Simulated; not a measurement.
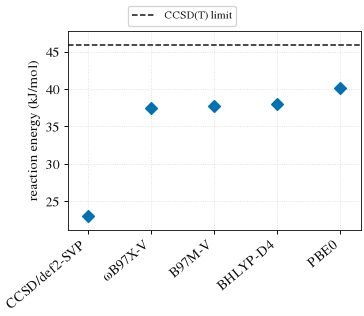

Electronic reaction energy of CH₄BClO (OBCCl) + H₂O (O) → CH₅BO₂ (OBCO) + HCl (Cl) (SMILES in brackets) at several levels (functionals in def2-TZVPP unless a basis is named), isolated molecules at PBE0-D4 triple-zeta geometries, minima by their frequencies, no zero-point or thermal terms. The line is frozen-core CCSD(T) at the basis limit (MP2 extrapolated from triple and quadruple zeta, plus CCSD(T) less MP2 in a smaller set). No dispersion term is added to PBE0. The distance of CCSD/def2-SVP to the limit includes basis error. The limit lies 5.7 kJ/mol from CCSD(T)/def2-TZVPP, so the line itself is uncertain by a part of that.

### What do zero-point energy and temperature add?

Zero-point change −3.8 kJ/mol; at 298.15 K and 1 bar the CCSD(T) limit plus thermal terms gives an enthalpy of reaction of 41.9 and a free energy of 43.0 kJ/mol (harmonic PBE0-D4 modes, ideal gas).

### Give the values.

| level | kJ/mol | less CCSD(T) limit |
| --- | --- | --- |
| CCSD/def2-SVP | 23.0 | −22.8 |
| ωB97X-V | 37.5 | −8.4 |
| B97M-V | 37.8 | −8.1 |
| BHLYP-D4 | 38.0 | −7.9 |
| PBE0 | 40.1 | −5.8 |
| CCSD(T) limit | 45.9 | 0.0 |

Caveats: one conformer of each flexible molecule.
